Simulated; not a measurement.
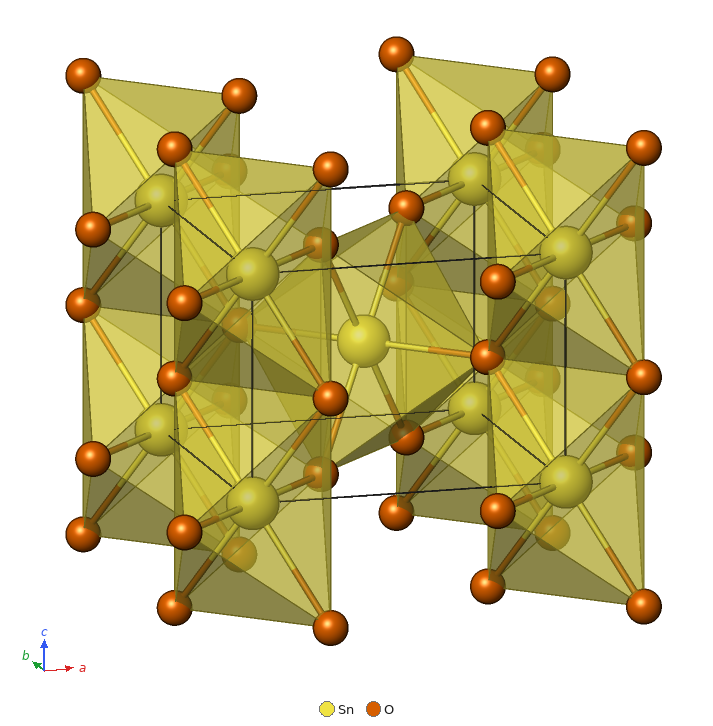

The crystal in a polyhedral representation, seen slightly off an axis. One conventional unit cell is framed, with atoms on its boundary repeated. A few atoms beyond the faces are included.

SnO2, space group P4_2/mnm (No. 136), a = 4.57 Å, b = 4.57 Å, c = 3.30 Å, α = 90.00°, β = 90.00°, γ = 90.00°.

Theory: DFT, r2SCAN, plane waves, PAW. Numerical settings: a 500 eV plane-wave basis, the zone sampled with 4×4×6 points, no spin polarisation.

Question: How large a gap does the method give, if there is one?

Answer: A semiconductor at this level, with a gap of 2.20 eV, direct.

Question: How strongly do the electrons screen (ε∞)?

Answer: ε∞ averages 4.1.

Origin of the cell: a structure type filled with these elements by a generator (whether the compound takes this form wasn't checked). The cell was then strained or its atoms displaced on purpose. The program was used for an electronic-structure calculation on it.

Cost: the run behind this (6 atoms in its input) took 56 s on one NVIDIA H100 GPU, with 2 threads of AMD EPYC 7R13 (Zen 3). The host was shared, so the time is rough. The program was a development build.
